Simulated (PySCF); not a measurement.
**C₆H₄BF₅O: density, localisation and related maps**

The calculation's input:

```
{"job": {"kind": "nmr", "xc": "PBE0", "basis": "pcSseg-1"}, "charge": 0, "multiplicity": 1}
F      3.281166     1.914243    -1.219515
B      3.153996     0.983230    -0.297757
F      4.252147     0.724644     0.387301
C      1.844364     0.229191    -0.018364
C      1.564410    -0.757052     0.908074
C      0.213323    -1.105131     0.744318
C     -0.254141    -0.311453    -0.271247
C     -1.607779    -0.200511    -0.893448
C     -2.631080     0.305047     0.114352
F     -2.805653    -0.551159     1.130667
F     -2.284599     1.478483     0.653212
F     -3.834444     0.477359    -0.450331
O      0.713895     0.487956    -0.729023
H      2.259017    -1.168280     1.611224
H     -0.343744    -1.832930     1.297071
H     -1.959119    -1.170409    -1.254182
H     -1.568758     0.508802    -1.722262
```

Command:

```sh
OMP_NUM_THREADS=1 python probes_run.py task.json out
```

Geometry: GFN2-xTB.

Method: PBE0/pcSseg-1, SCF density, gas phase, non-relativistic in PySCF.

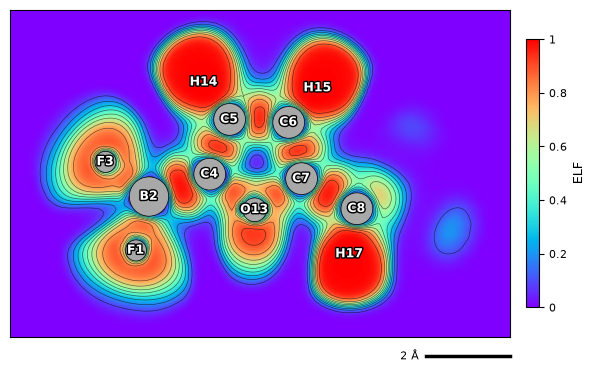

Figure 1. ELF on the plane of atoms C7, C6 and H15. Grey discs cover the atomic cores.

**Read the bonding off the picture.**

The plane passes through F, B, C, O and H nuclei. B–F (1.32 Å): the ELF peaks at about 0.85 between the atoms: a polar covalent bond. C–O (1.34 Å): the ELF peaks at about 0.90 between the atoms; a shared but strongly polarised pair. C–C (1.37 Å): the ELF peaks at about 0.95 between the atoms: localised, covalent bonding. C–B (1.54 Å): the ELF peaks at about 1 between the atoms: localised, covalent bonding. C–H (1.07 Å): the ELF climbs to about 1 towards the hydrogen, as it does in any bond to H: an ordinary covalent bond to hydrogen. The ELF also peaks beside F1, O13 and F3, away from the bonds: lone-pair regions.

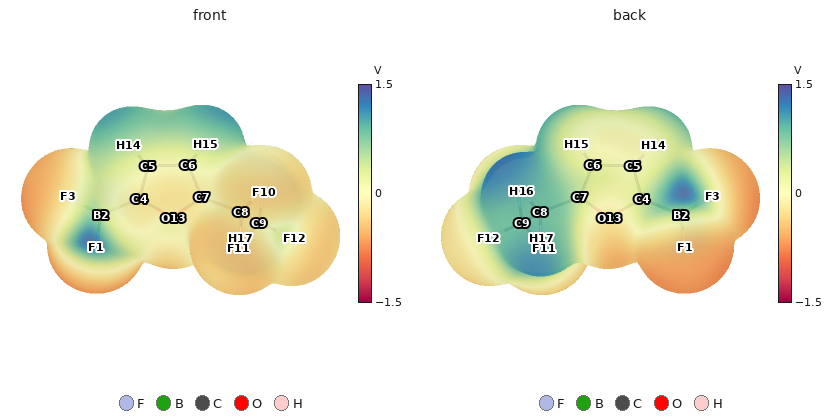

Figure 2. The electrostatic potential painted on the density surface at 0.001 e/bohr³, seen from the front and from behind; the colour scale runs from red (negative) to blue (positive).

**Which sites attract a positive test charge, and which a negative one?**

A positive charge is drawn to the negative regions and a negative charge to the positive ones. The most negative region (about −0.7 V) lies over F1 and F3, the most positive (about +1.3 V) over B2 and H16.

**How polar is the molecule by this calculation?**

Its dipole moment is 2.58 D.

Timing: the PBE0/pcSseg-1 NMR shielding run behind this (17 atoms in its input) needed 75 s of wall time on one thread of Arm Neoverse V1, with a peak memory of 1.1 GiB. The host was shared with other jobs, which can slow a run.
